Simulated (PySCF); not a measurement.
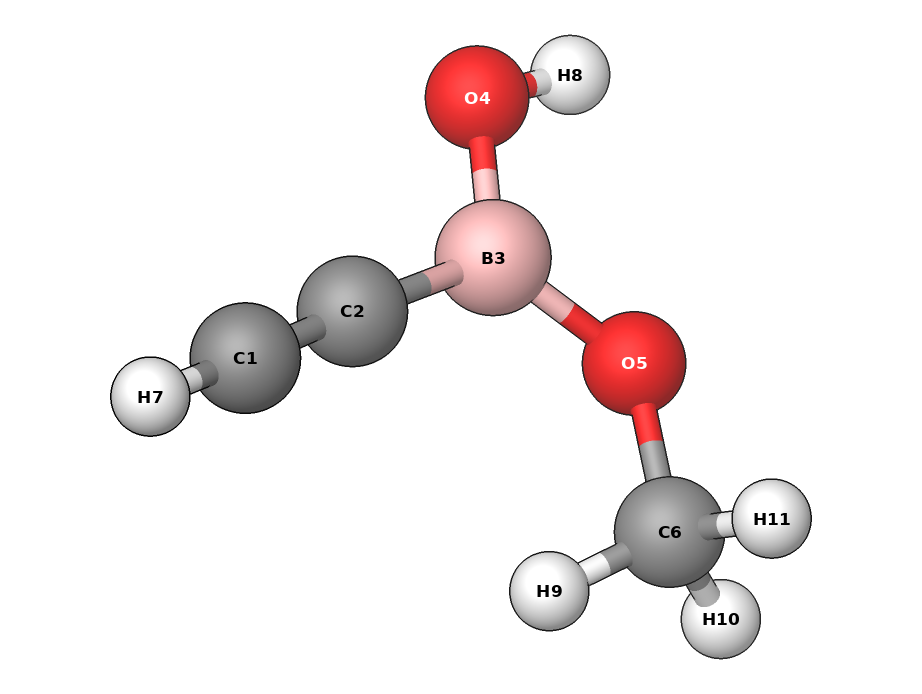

Computed geometry: GFN2-xTB optimisation. No frequency run is at hand to confirm it as a minimum. Level of theory: delta-SCF UKS SCAN, pcX-2 on the ionised atom, pcseg-1 elsewhere, spin-free X2C (PySCF 2.14.0).

Give the core-electron binding energies (to vacuum) of C1 1s, C2 1s, B3 1s, O4 1s, O5 1s, C6 1s.

```
atom  level  binding energy (eV)
  C1     1s                290.6
  C2     1s                290.4
  B3     1s                197.6
  O4     1s                538.9
  O5     1s                538.7
  C6     1s                292.5
```

The geometry is semi-empirical. Around B such bond lengths and angles can be off by a tenth of an ångström or more and by several degrees, and values that hang on the shape move with them.

Cost: the PySCF run behind this (11 atoms in its input) needed 43 s on one thread (processor not recorded).
